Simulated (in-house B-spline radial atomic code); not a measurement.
Si³⁺, S³⁺, Sc³⁺, Tc³⁺, Rh³⁺, Pd³⁺, Re³⁺ and Cf³⁺. The calculation used Hartree–Fock, non-relativistic against Dirac–Coulomb (a B-spline radial atomic code).

What should this plot look like? The effect of relativity on the mean radius of the outermost shell, taken as the one with the largest non-relativistic radius (j-weighted means).

The strongest contraction is in Cf³⁺ (6p, 1.71 to 1.59 bohr, −6.9 %). The largest expansion is in Re³⁺ (5d, 1.64 to 1.67 bohr, 1.6 %).

The computed plot:

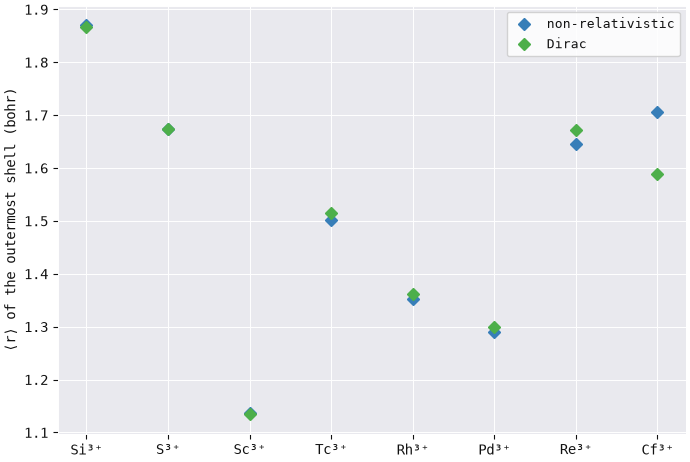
